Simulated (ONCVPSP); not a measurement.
Tm: pseudopotential generation

- system: thulium (Tm, Z = 69), core [Kr] 4d10 5s2, reference valence 4f12 5p6 5d1 6s2, valence charge 21.
- method: ONCV potential, LDA (Perdew-Zunger), scalar-relativistic, made with ONCVPSP 4.0.1

### The input
```
# ATOM AND REFERENCE CONFIGURATION
# atsym  z   nc   nv     iexc    psfile
  Tm 69.00   10    4        3      upf
#
#   n    l    f
    1    0    2.00
    2    0    2.00
    2    1    6.00
    3    0    2.00
    3    1    6.00
    3    2   10.00
    4    0    2.00
    4    1    6.00
    4    2   10.00
    5    0    2.00
    4    3   12.00
    5    1    6.00
    5    2    1.00
    6    0    2.00
#
# PSEUDOPOTENTIAL AND OPTIMIZATION
# lmax
    3
#
#   l,   rc,      ep,       ncon, nbas, qcut
    0    2.95    0.00    4    7    1.90
    1    2.40    0.00    4    7    6.10
    2    3.50    0.00    4    9    3.70
    3    0.65    0.00    3    5   16.40
#
# LOCAL POTENTIAL
# lloc, lpopt,  rc(5),   dvloc0
    4    2    0.55    0.00
#
# VANDERBILT-KLEINMAN-BYLANDER PROJECTORs
# l, nproj, debl
    0    2    1.90
    1    2    3.20
    2    2    0.60
    3    2    1.00
#
# MODEL CORE CHARGE
# icmod, fcfact, rcfact
    3    2.25    1.60
#
# LOG DERIVATIVE ANALYSIS
# epsh1, epsh2, depsh
   -3.00    5.00    0.02
#
# OUTPUT GRID
# rlmax, drl
    6.00    0.01
#
# TEST CONFIGURATIONS
# ncnf
    4
# nvcnf
#   n    l    f
    4
    4    3   13.00
    5    1    6.00
    5    2    0.00
    6    0    2.00
#
    4
    4    3   13.00
    5    1    6.00
    5    2    0.00
    6    0    1.00
#
    4
    4    3   13.00
    5    1    6.00
    5    2    0.00
    6    0    0.00
#
    4
    4    3   13.00
    5    1    6.00
    5    2    1.00
    6    0    1.00
#
```

Hardware: 1 CPU thread, shared host.

Command:
```bash
oncvpsp.x < Tm.dat > Tm.out
```

### Log (extracts)
```
ONCVPSP  (Optimized Norm-Conservinng Vanderbilt PSeudopotential)
scalar-relativistic version 4.0.1

ONCVPSP  (Optimized Norm-Conservinng Vanderbilt PSeudopotential)
scalar-relativistic version 4.0.1 03/01/2019

While it is not required under the terms of the GNU GPL, it is
suggested that you cite D. R. Hamann, Phys. Rev. B 88, 085117 (2013)
in any publication utilizing these pseudopotentials.

test_data: must have ncon+3 <= nbas <= ncon+5, l=   3
 for nproj=2
ERROR: test_data found   1 ERROR; stopping
```

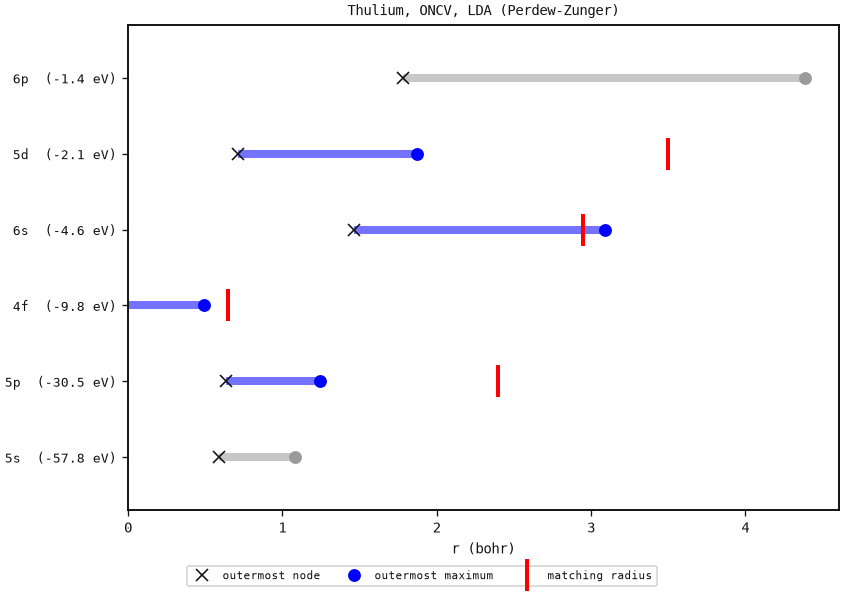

**Figure 1.** Outer shells of the all-electron reference atom: each bar runs from the outermost node (or the nucleus) to the outermost maximum of u(r); the tick is the radius chosen for the pseudo-wave. Shells without a tick have no pseudo-wave of their own. Levels, nodes and maxima are from ld1.x, scalar-relativistic.

- Radii against the shells: 5p: 2.40 bohr, outside the maximum; 4f: 0.65 bohr, outside the maximum; 6s: 2.95 bohr, between node and maximum; 5d: 3.50 bohr, outside the maximum.

### Outcome

```
quantity                   value
 outcome  refused by the program
```

### What went wrong

The generator stopped with the message “test_data: must have ncon+3 <= nbas <= ncon+5, l= 3”. In words: the input breaks a rule of the program on the basis size: nbas must lie between ncon + 3 and ncon + 5.

The ONCVPSP run behind this lasted 0.01 s of wall time on one thread (processor not recorded).
